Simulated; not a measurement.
## Single-point calculation of MoSe$_{2}$

The run: single-point calculation of MoSe$_{2}$ (slab, 6 atoms in the cell). Method and program: DFT PBE+D3(BJ), scalar-relativistic, plane waves, PAW, PAW set soft_1, no spin polarisation.

Figures and captions count atoms from 1; the log counts them from 0 in places.

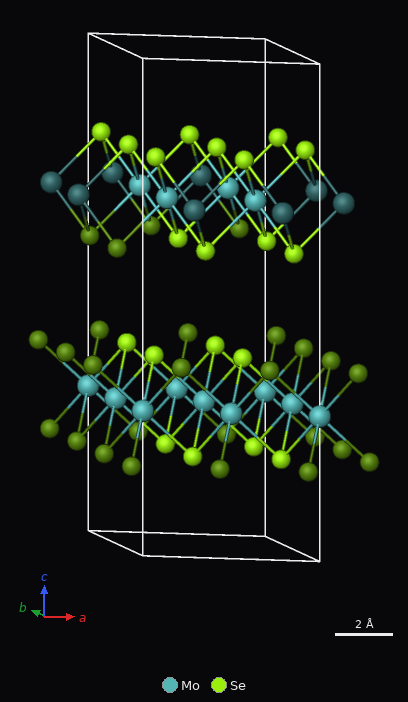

*The structure as given in the input (ball-and-stick view of the 2 × 2 repeat of the cell, with the vacuum cut short, seen slightly off an axis; neighbours outside the cell are drawn fainter). An atom can appear more than once, as a periodic image.*

Near neighbours in the periodic cell (some may lie outside the picture): Mo has 6 Se at 2.55 Å; Se has 3 Mo at 2.55 Å.

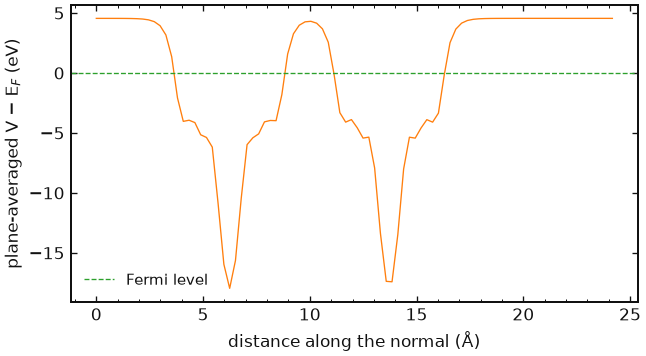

*Plane average of the electrostatic potential energy of an electron across the cell, from the Fermi level.*

The vacuum level lies 4.56 eV above the Fermi level.

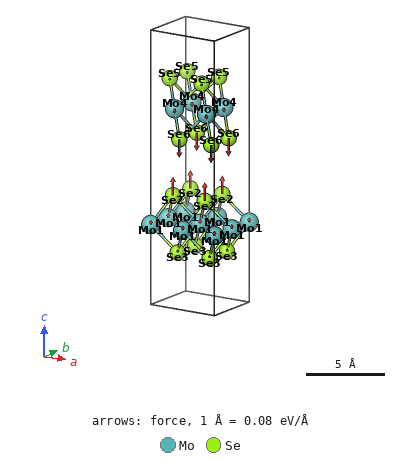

*Forces on the atoms as red arrows (ball-and-stick view of the 2 × 2 repeat of the cell, with the vacuum cut short, seen slightly off an axis; atoms are numbered from 1 in the order of the input).*

The largest act on Se2, Se6 (0.10 eV/Å). The geometry is not a stationary point of this energy.

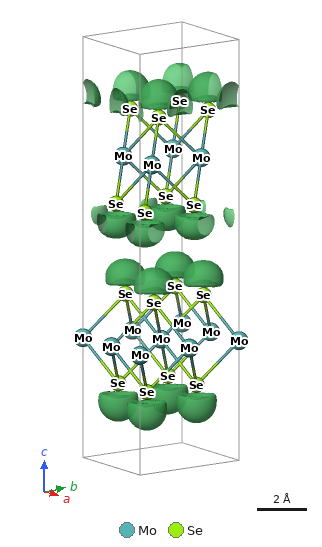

*Isosurface of the ELF at 0.8 (green), seen slightly off an axis. Core shells and regions of very low density are left out. Sticks mark near contacts.*

Along the contacts the grid gives the following. Mo–Se (2.55 Å): the ELF is about 0.40 at the midpoint. The fields are those of the smooth PAW valence density.

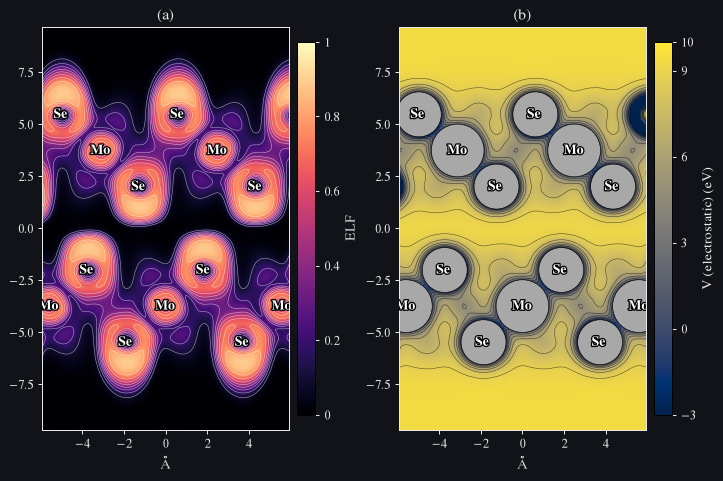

*(a) electron localisation function; (b) electrostatic potential (local pseudopotential plus Hartree) felt by an electron on the (110) plane of the calculation cell, a cut from vacuum to vacuum. Grey discs, where drawn, cover atomic cores.*

Atoms in the plane: Mo and Se. Mo–Se (2.55 Å): the ELF is about 0.40 at the midpoint. The strong features right at Mo lie inside the PAW spheres (semicore, d or f shells) and say nothing about bonding.

The input that produced these results follows, with the program's output.

### The input
```yaml
crystal:
  lattice:
    - [3.2339993172, 0.0, 0.0]
    - [-1.6169996586, 2.8007255645, 0.0]
    - [0.0, 0.0, 24.4440464976]
  atoms:
    - { symbol: Mo, position: [0.0, 0.0, 0.2551137196] }
    - { symbol: Se, position: [0.3333333333, 0.6666666667, 0.3261335332] }
    - { symbol: Se, position: [0.6666666667, 0.3333333333, 0.1840939061] }
    - { symbol: Mo, position: [1.4444444444, 0.5555555556, 0.5612014719] }
    - { symbol: Se, position: [1.1111111111, -0.1111111111, 0.6322212854] }
    - { symbol: Se, position: [0.7777777778, 0.2222222222, 0.4901816583] }
basis:
  ecutwfc: 420
kpoints:
  mp_grid: { grid: [12, 12, 1] }
hamiltonian:
  xc: pbe
  pseudopotentials: { kind: paw, paw: { folder: soft_1 } }
  dispersion: d3bj
scf:
  occupations: { method: gaussian, width: 0.1 }
output:
  forces: true
  eigenvalues: true
  write_density: true
  write_potential: true
  elf: true
  volumetric_format: npy
efield:
  axis: 3
  dipole_correction: true
  ramp_width: 0.04
```

Run as:
```bash
dft run input.yaml --threads 4 --pin off --max-ram 12288MiB --backend cpu --events-out ev --progress --plain --runs-dir out
```

### Log
```
Engine: dft, aarch64-unknown-linux-gnu
Pseudopotentials: kind: paw
Pseudopotential: Mo, paw, valence charge 14, recommended cutoff 420 eV (normal), [file]
Pseudopotential: Se, paw, valence charge 16, recommended cutoff 420 eV (normal), [file]
Functional definition: PBE
  parameter kappa = 0.804
  parameter beta = 0.06672455060314922
  exchange = pbe_x(kappa = kappa, mu = beta*pi^2/3)
  correlation = pbe_c(beta = beta)
Crystal: 6 atoms, lattice volume = 221.403 Å³
Basis set: ecut = 420 eV, 4401 PW (Γ), exchange–correlation on 48×48×360 points (8 copies of the dense FFT grid, shifted against one another)
Bands: 56, of which v1, the nominal top of the filled ones, is band 46 counted from 1 (45 counted from 0)
Symmetry: 2 space group operations
Space group: Cm (ITA 8), of the structure as read, at distance tolerance 6.0e-5 Å
k-points: 43 of 144 (time reversal used)
Non-local potential: Mo, projectors of the file, l = 0: 3, l = 1: 2, l = 2: 2, l = 3: 1
Non-local potential: Se, projectors of the file, l = 0: 2, l = 1: 2, l = 2: 3, l = 3: 1
PAW form: soft (Blöchl's): semilocal exchange-correlation on the pseudo side does not see the compensation charge
PAW one-centre angular grid: Mo, 590 points (default); XC on 64 Gauss nodes
PAW one-centre angular grid: Se, 590 points (default); XC on 64 Gauss nodes
Initial density: superposition of atomic densities (neutral atoms: chi_scale 0, normalization atom)
Initial wavefunctions: pseudopotential atomic-orbital guess
Functional: x = pbe(κ = 0.804, μ = 0.2195149727645171), c = pbe(β = 0.06672455060314922)
SCF iter   1: F=—  HF=-31795.390542 eV  |F-HF|=—  |Δ(HF+E_count)|=         —  Δρ=5.11e-2  dr2=9.07e0  ethr=3.10e-3  p=-0.000 e·Å  D=-3.17e-7 V/Å  ΔV_dip=0.00 eV  dr2_dipole=3.10e-5  V_vac-E_F(+/−)=5.15/5.15 eV  ⟨swp⟩=8.8  Hψ=9734  notcnv=0
efield: sawtooth ramp at fractional position 0.8882 (placed from the atoms, in the widest stretch of the axis that holds none; the zero of the levels goes with the place), width 0.0400; the density the first Hamiltonian is built on has a dipole p = -0.000 e·Å; the dipole correction subtracts the counter field D = -3.17e-7 V/Å, which shifts the + side's vacuum level by +0.00 eV against the − side's; the planar-averaged density in the ramp window peaks in size at 6.4e-6 e/Å³
preconditioner: auto → LDOS  [metal: Δε(μ)=0.017 eV  Ē_g=8.879 eV  σ=0.100 eV  W_gap=0.09  n_scr=48 (ndim 8)  ℏωp=15.0 eV  f_vac=0.446  D(μ)=2.36/eV (n_scr^D=10)  β→1.0]
SCF iter   2: F=—  HF=-31794.607761 eV  |F-HF|=—  |Δ(HF+E_count)|=   7.83e-1  Δρ=4.39e-2  dr2=6.51e0  ethr=3.10e-3  p=-0.000 e·Å  D=-1.33e-4 V/Å  ΔV_dip=0.00 eV  dr2_dipole=7.07e-6  V_vac-E_F(+/−)=4.58/4.58 eV  ⟨swp⟩=3.0  Hψ=5666  notcnv=0  defer=105
SCF iter   3: F=—  HF=-31793.483747 eV  |F-HF|=—  |Δ(HF+E_count)|=    1.12e0  Δρ=7.16e-3  dr2=2.37e-1  ethr=3.10e-3  p=-0.000 e·Å  D=-3.27e-4 V/Å  ΔV_dip=0.01 eV  dr2_dipole=2.54e-5  V_vac-E_F(+/−)=4.54/4.53 eV  ⟨swp⟩=2.9  Hψ=5104  notcnv=0  defer=126
SCF iter   4: F=—  HF=-31793.456974 eV  |F-HF|=—  |Δ(HF+E_count)|=   2.68e-2  Δρ=1.34e-3  dr2=8.10e-3  ethr=2.58e-4  p=-0.000 e·Å  D=-5.32e-5 V/Å  ΔV_dip=0.00 eV  dr2_dipole=6.25e-6  V_vac-E_F(+/−)=4.60/4.60 eV  ⟨swp⟩=2.0  Hψ=3162  notcnv=0  defer=126
SCF iter   5: F=—  HF=-31793.454799 eV  |F-HF|=—  |Δ(HF+E_count)|=   2.18e-3  Δρ=3.98e-4  dr2=1.78e-4  ethr=8.81e-6  p=-0.000 e·Å  D=-1.20e-4 V/Å  ΔV_dip=0.00 eV  dr2_dipole=8.24e-7  V_vac-E_F(+/−)=4.56/4.56 eV  ⟨swp⟩=3.6  Hψ=4904  notcnv=0  defer=126
SCF iter   6: F=—  HF=-31793.454977 eV  |F-HF|=—  |Δ(HF+E_count)|=   1.78e-4  Δρ=6.87e-5  dr2=8.99e-6  ethr=1.93e-7  p=-0.000 e·Å  D=-7.78e-5 V/Å  ΔV_dip=0.00 eV  dr2_dipole=1.94e-9  V_vac-E_F(+/−)=4.56/4.55 eV  ⟨swp⟩=2.0  Hψ=2965  notcnv=0  defer=126
SCF iter   7: F=—  HF=-31793.454887 eV  |F-HF|=—  |Δ(HF+E_count)|=   9.00e-5  Δρ=1.56e-5  dr2=8.97e-7  ethr=9.78e-9  p=-0.000 e·Å  D=-8.76e-5 V/Å  ΔV_dip=0.00 eV  dr2_dipole=1.60e-8  V_vac-E_F(+/−)=4.56/4.55 eV  ⟨swp⟩=2.1  Hψ=3551  notcnv=0  defer=126
SCF iter   8: F=-31793.454887 eV  HF=-31793.454887 eV  |F-HF|=3.48e-8  |Δ(HF+E_count)|=   2.25e-9  Δρ=4.59e-6  dr2=7.37e-8  ethr=1.09e-10  p=-0.000 e·Å  D=-8.03e-5 V/Å  ΔV_dip=0.00 eV  dr2_dipole=4.71e-10  V_vac-E_F(+/−)=4.56/4.55 eV  ⟨swp⟩=20.0  Hψ=23182  notcnv=0
SCF 1 converged in 8 iterations: F = -31793.454887 eV  dr2 = 7.37e-8
  greatest PAW one-centre occupation: 1.000 electrons in one spin orbital (limit 2), on the Se atom at site 5 (counted from 0), in its partial waves of l = 2
WARN: The output density's exchange-correlation potential varies sharply where the density is thin. Do not read a vacuum level from v_tot or v_xc, or from such a field of the output density. On a cell that repeats whose density bears no net charge and no dipole along the vacuum's axis use v_es (v_loc + v_h of the components); under efield.dipole_correction with no amplitude use v_es + v_field, which holds any external_charges[].barrier, or the levels of the report's work_function block, which leave it out; under a non-zero efield.amplitude the vacuum is tilted and has no level; on a cell that repeats and bears such a dipole with no correction it is tilted too, and efield.dipole_correction with no amplitude gives each side of its ramp a level where efield: is served; in a cell that repeats whose density bears a net charge (total_charge, or a fill off its count) it is curved and has none; of a slab under crystal.periodic whose density bears no net charge use v_es, which has a level on each side, short of where the two are joined; of another it falls or rises all the way out and has none; of a slab beside external_charges read slab_vacuum_level instead, which it has where they leave it neutral. The grid or the basis barely resolves most such structure, and the values can differ between equally converged runs; as a rule a tighter scf.convergence.dr2_threshold does not remove it. Where the density itself ripples (under the LDA too) a higher basis.ecutwfc lessens it. The files hold the spikes' plane waves up to the density's cutoff. Files: v_tot_of_output_density and the like, and their columns of v_z.tsv (output.write_potential); v_xc_of_output_density and the like, and their columns of v_comp_z.tsv (output.write_potential_components). Measured: with its Gaussian average of σ = 0.25 Å subtracted twice, the exchange-correlation potential is over 0.1 eV at 34 of the grid points where the equally averaged density (valence and model cores) is under 1e-3 e/Å³, and 0.174 eV at the most among them, at an averaged density of 3.2e-8 e/Å³. The input density's (outcome.potential() and, of a run that writes arrays, v_tot and v_xc) is over 0.1 eV, so measured, at 7 points of its own thin density, 0.122 eV at the most. See output.write_potential in the manual, Limitations
SCF converged after 8 iterations
Free energy (F): -31793.454887 eV
Harris-Foulkes:  -31793.454887 eV  (|F-HF|=3.48e-8)
Internal energy: -31793.442033 eV  (E = F + TS)
E sigma→0 (E₀):  -31793.448460 eV
Entropy (-TS):   -0.012854 eV (-2.142 meV/atom)
Fermi energy:    4.765687 eV
Dipole field:    D = -0.000053 V/Å  (p = -0.000064 e·Å, saw-weighted, corrected)
Work function:   Φ+ = 4.5552 eV   Φ− = 4.5539 eV
Levels:          The Fermi level and band energies are counted from a zero that moves with the ramp; work functions are not
--- Per-component energies (eV) ---
  E_band       = -2367.768088
  E_kinetic    = 1287.911229
  E_local      = -77830.574848  (includes V_loc(G=0)·N_el)
  E_nonlocal   = -1118.695382
  E_hartree    = 38583.807643
  E_xc         = -693.417096
  E_vxc        = -801.766134  (∫ρ·V_xc dr)
  E_paw        = -14944.323112  (= ΣΔE_a)
  E_vpaw       = -1072.269857  (= ΣTr[D̂ρ^β])
  E_aug_tail   = -0.001381  (compensation charges beyond the density's cutoff)
  E_efield     = 0.000000  (sawtooth field / dipole correction)
  E_vefield    = 0.000000  (∫n·V_field dr)
  E_ewald      = 22924.177436
  E_disp       = -2.326521  (pairwise vdW)
  E_smearing   = -0.012854  (= −TS)
  E_closure    = 0.000000  (closes the sum)
  Σ components = -31793.454887   (vs F -31793.454887, Δ=0.00e0)
--- Forces (eV/Å), atoms counted from 1 ---
  atom   1  Mo     0.00247414    -0.00142845     0.02597662
  atom   2  Se    -0.00058641     0.00033856     0.09699895
  atom   3  Se    -0.00034354     0.00019834     0.01702901
  atom   4  Mo     0.00149988    -0.00086595    -0.02727332
  atom   5  Se    -0.00052575     0.00030354    -0.01592223
  atom   6  Se    -0.00251872     0.00145418    -0.09674835
  max |Σ_I F_I| component: 6.07e-5 eV/Å
--- Band table (eV; the first three rows and the last of 43) ---
  k-point 0: bands = ["-56.8063", "-56.8048", "-43.4479", "-43.4478", "-43.4466", "-43.4466", "-43.4460", "-43.4460", "-43.4449", "-43.4449", "-43.4003", "-43.4002", "-43.3999", "-43.3999", "-43.3987", "-43.3986", "-43.3981", "-43.3980", "-43.3822", "-43.3814", "-43.3808", "-43.3795", "-30.9224", "-30.9214", "-30.7683", "-30.7683", "-30.7667", "-30.7666", "-10.3196", "-10.2930", "-9.5023", "-9.4637", "-1.5670", "-1.3928", "1.3953", "1.8072", "1.8076", "1.8094", "1.8098", "1.8781", "3.2584", "3.5487", "4.0736", "4.0736", "4.0752", "4.0752", "5.4748", "5.4820", "5.4861", "5.4933", "8.1261", "8.1377", "8.1440", "8.1557", "8.6694", "8.8664"]
  k-point 1: bands = ["-56.8043", "-56.8029", "-43.4478", "-43.4475", "-43.4466", "-43.4462", "-43.4460", "-43.4457", "-43.4449", "-43.4445", "-43.4004", "-43.4003", "-43.4000", "-43.3999", "-43.3989", "-43.3987", "-43.3982", "-43.3981", "-43.3820", "-43.3812", "-43.3806", "-43.3793", "-30.9179", "-30.9170", "-30.7892", "-30.7875", "-30.7731", "-30.7714", "-10.2138", "-10.1873", "-9.4441", "-9.4067", "-1.4248", "-1.2504", "0.9506", "1.1684", "1.8654", "1.8672", "2.1173", "2.3555", "3.2227", "3.4160", "3.7353", "3.7981", "3.8404", "3.8422", "5.2615", "5.3105", "5.6466", "5.6508", "7.6077", "7.6217", "8.0489", "8.0572", "8.8422", "9.0449"]
  k-point 2: bands = ["-56.7989", "-56.7975", "-43.4478", "-43.4466", "-43.4465", "-43.4460", "-43.4453", "-43.4448", "-43.4447", "-43.4435", "-43.4008", "-43.4004", "-43.4002", "-43.4000", "-43.3992", "-43.3989", "-43.3984", "-43.3982", "-43.3816", "-43.3807", "-43.3801", "-43.3788", "-30.9059", "-30.9049", "-30.8459", "-30.8443", "-30.7861", "-30.7845", "-9.9092", "-9.8834", "-9.2770", "-9.2428", "-1.0271", "-0.8545", "0.3631", "0.5147", "1.9635", "1.9656", "2.0629", "2.1289", "2.5994", "2.7633", "3.4410", "3.4848", "3.4873", "3.6127", "5.0633", "5.1797", "5.8289", "5.8361", "6.8478", "6.9913", "7.9170", "7.9303", "9.2658", "9.4807"]
  k-point 42: bands = ["-56.7768", "-56.7754", "-43.4479", "-43.4465", "-43.4460", "-43.4447", "-43.4425", "-43.4413", "-43.4407", "-43.4395", "-43.4026", "-43.4011", "-43.4010", "-43.4009", "-43.4003", "-43.3995", "-43.3993", "-43.3986", "-43.3796", "-43.3787", "-43.3781", "-43.3768", "-31.0735", "-31.0718", "-30.8560", "-30.8550", "-30.8393", "-30.8377", "-8.5714", "-8.5537", "-8.0560", "-8.0335", "-2.0542", "-2.0296", "-0.6774", "-0.6275", "0.0962", "0.1986", "1.4050", "1.4118", "1.9603", "2.1645", "2.5041", "2.5777", "3.7471", "3.7713", "5.9612", "5.9630", "6.2647", "6.3600", "7.9574", "8.0102", "8.3870", "8.6889", "9.2118", "9.6160"]
```

### Summary

- outcome: converged
- electrons treated: 92
- free energy: −31793.4549 eV
- work function, top face: 4.56 eV
- work function, bottom face: 4.55 eV
- Fermi energy: 4.766 eV
- gap on the k-point mesh: none (metallic)
- work function (upper face): 4.56 eV
- largest force (length of the vector): 0.097 eV/Å
- hardware: 4 threads of Arm Neoverse N1, 98 GiB of memory available, shared host
- wall time: 32 s (CPU time 2.1 min)
- peak memory: 0.8 GiB

### Notes

Warnings of the run: the exchange-correlation potential is rough where the density is thin.
